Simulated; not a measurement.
# Pd2Pt: from a guess to a relaxed structure, part 3 of 3

Aim: relax a trial structure of Pd2Pt and see where it ends.

DFT PBE, scalar-relativistic, plane waves, PAW. The steps go on from the part before.

## 4. Spin check on a coarse mesh

The input, input.yaml:

```yaml
crystal:
  lattice:
    - [4.4995980759, 0.0, 0.0]
    - [-2.249799038, 3.8967662406, 0.0]
    - [0.0, 0.0, 2.6809837349]
  atoms:
    - { symbol: Pd, position: [0.3333333333, 0.6666666667, 0.5], spin: 1.0 }
    - { symbol: Pd, position: [0.6666666667, 0.3333333333, 0.5], spin: 1.0 }
    - { symbol: Pt, position: [0.0, 0.0, 0.0] }
basis:
  ecutwfc: 420
kpoints:
  mp_grid: { grid: [6, 6, 6] }
hamiltonian:
  xc: pbe
scf:
  occupations: { method: gaussian, width: 0.1 }
  lower_state_search: "off"
output:
  forces: true
  stress: true
  eigenvalues: true
  populations: true
magnetization:
  spin_polarized: true
```

On the command line:

```
dft run input.yaml --threads 1 --pin off --max-ram 2560MiB --backend cpu --events-out ev --progress --plain --runs-dir out
```

Standard output (excerpt; [...] marks lines left out):

```text
[...]
SCF converged after 20 iterations
Magnetization: 0.4882 μB (27.2441 up, 26.7559 down)
Absolute magnetization: 0.5108 μB (∫|ρ↑−ρ↓|, with the PAW one-centre terms)
Spin contamination: 0.0013 ħ² per cell (⟨S²⟩ above its minimum at these occupations)
Per-site moments (μB) at R_I (Å): [(0.1330471707788925, 1.0716107161579849), (0.13304717077889266, 1.0716107161579849), (0.22276471757776203, 1.10590579064625)]
[...]
--- Stress (GPa, compression-positive) ---
       -0.142960       0.000000       0.000000
        0.000000      -0.142960      -0.000000
        0.000000      -0.000000       0.173544
  P = ⅓ Tr σ = -0.0375 GPa (-0.375 kbar)
--- Band table (eV; the first three rows and the last of 56) ---
[...]
--- Löwdin populations: 3 sites ---
  site symbol       q [e]    m [muB]
     0     Pd     17.3014     0.1316
     1     Pd     17.3014     0.1316
     2     Pt     18.4731     0.2363
  spilling = 0.017114 (of n_electrons = 54.000000)
```

Run time: 5.2 s. Hardware: 1 thread of Intel Xeon 6975P-C (Granite Rapids), shared host; peak memory 0.38 GiB.

Site by site:

| atom | moment in the atom's sphere (μB) | Löwdin electrons |
| --- | --- | --- |
| Pd1 | 0.13 | 17.30 |
| Pd2 | 0.13 | 17.30 |
| Pt3 | 0.22 | 18.47 |

The Löwdin counts miss 0.92 of the 54 electrons, which the atomic orbitals do not span, so they are no charges.

The same cell is solved with trial moments on Pd. The largest site moment that stays is 0.22 μB and the cell's total 0.49 μB. The workflow keeps spin only above 0.25 μB on a site, so the next run goes without spin, although a moment survived, so a magnetic state may lie a little lower.

## 5. Final relaxation

The end of the coarse run is made exact in the group found at a tolerance of 0.06 Å and reduced to its primitive cell.

The input, input.yaml:

```yaml
crystal:
  lattice:
    - [4.4995980759, 0.0, 0.0]
    - [-2.249799038, 3.8967662406, 0.0]
    - [0.0, 0.0, 2.6809837349]
  atoms:
    - { symbol: Pd, position: [0.3333333333, 0.6666666667, 0.5] }
    - { symbol: Pd, position: [0.6666666667, 0.3333333333, 0.5] }
    - { symbol: Pt, position: [0.0, 0.0, 0.0] }
basis:
  ecutwfc: 420
kpoints:
  mp_grid: { grid: [12, 12, 18] }
hamiltonian:
  xc: pbe
scf:
  occupations: { method: gaussian, width: 0.1 }
output:
  forces: true
  stress: true
  eigenvalues: true
  write_density: true
  write_potential: true
  elf: true
  volumetric_format: npy
relax:
  adjacent_minimum: "off"
  f_tol: 0.01
  max_steps: 80
  cell: { stress_tol: 0.05 }
```

On the command line:

```
dft run input.yaml --threads 1 --pin off --max-ram 2560MiB --backend cpu --events-out ev --progress --plain --runs-dir out
```

Standard output (excerpt; [...] marks lines left out):

```text
Warning: RAYON_NUM_THREADS=1 ignored (pool sized by the plan → 1); use --threads N
[...]
Pseudopotentials: kind: paw
Pseudopotential: Pd, paw, valence charge 18, recommended cutoff 420 eV (normal), Pd.paw
Pseudopotential: Pt, paw, valence charge 18, recommended cutoff 420 eV (normal), Pt.paw
Functional definition: PBE
[...]
Crystal: 3 atoms, lattice volume = 47.008 Å³
[...]
  cell:  # Å, volume = 47.0365 Å³
    - [4.513536255449035, 2.8957065746786216e-11, -8.003910089420413e-34]
    - [-2.256768127749594, 3.908837058106474, 1.2293192579439296e-34]
    - [-4.768948782353307e-34, -1.9075795129413227e-34, 2.666063018153869]
  atoms:
    - { symbol: Pd, position: [0.33333333333333326, 0.6666666666666666, 0.5] }
    - { symbol: Pd, position: [0.6666666666666666, 0.3333333333333333, 0.5] }
    - { symbol: Pt, position: [3.537131717004193e-35, -2.6203434749869794e-46, 0.0] }
```

It took 31 s on 1 thread of Intel Xeon 6975P-C (Granite Rapids), shared host; peak memory 0.53 GiB.

Step by step:

| step | E - E(step 1) (eV/cell) | largest force component (eV/Å) | pressure (GPa) | volume (Å³) |
| --- | --- | --- | --- | --- |
| 1 | 0.0000 | 0.0000 | 0.05 | 47.01 |
| 2 | -0.0019 | 0.0000 | -0.02 | 47.05 |
| 3 | -0.0022 | 0.0000 | -0.01 | 47.04 |
| 4 | -0.0022 | 0.0000 | -0.01 | 47.04 |

Step 1 is the start. Step 4 repeats the geometry before it on a plane-wave basis chosen anew for that cell, so its energy need not be comparable with the rows above.

|  | before | after | change |
| --- | --- | --- | --- |
| a (Å) | 4.500 | 4.514 | +0.3 % |
| b (Å) | 4.500 | 4.514 | +0.3 % |
| c (Å) | 2.681 | 2.666 | -0.6 % |
| volume (Å³/atom) | 15.67 | 15.68 | +0.1 % |
| shortest distance (Å) | 2.598 | 2.606 | +0.3 % |
| space group (0.01 Å) | P6/mmm | P6/mmm | same |

The run keeps the 24 symmetry operations of the start, so it could not have lowered the symmetry.

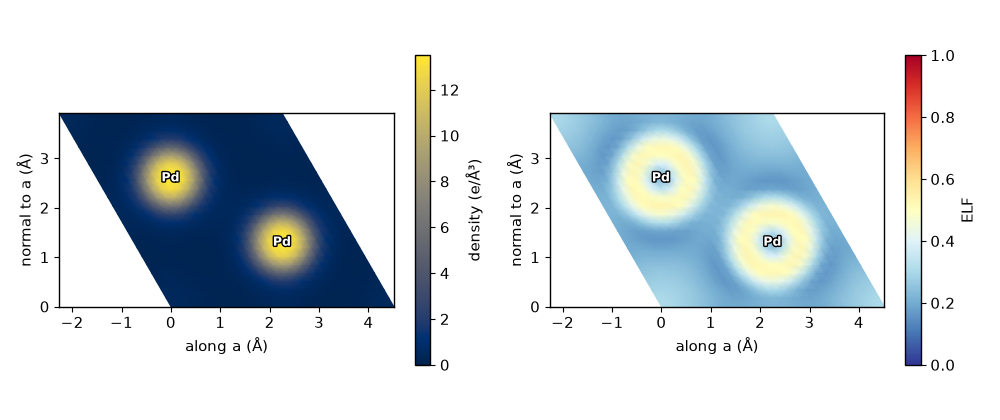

Density (left) and ELF (right) in a lattice plane of the grid's cell (edges 4.51 and 4.51 Å, at 0.500 of the third edge), which holds Pd. Only atoms in the plane are labelled. Both are smooth fields of the valence electrons: close to the nuclei they are not physical.

## 6. What came out

What follows sums up all 3 parts. Changes of volume or cell count from the first structure of part 1.

| quantity | value |
| --- | --- |
| symmetry at the end (tolerance 0.05 Å) | space group P6/mmm (No. 191) |
| conventional cell | a = 4.514 Å, b = 4.514 Å, c = 2.666 Å, α = 90.00°, β = 90.00°, γ = 120.00° |
| volume | 15.68 Å³/atom |
| energy over the elements | +0.12 eV/atom |
| gap on the mesh | none (metal) |

In words: The space group P6/mmm (No. 191) is kept, and the volume per atom grows by 23.5 % from the first guess. The formation energy is positive, so the separate elements lie lower. No finished test with a distortion of lower symmetry is shown, so the end may be a saddle point. The runs treat Pt without spin-orbit coupling. Other magnetic orders were not searched.
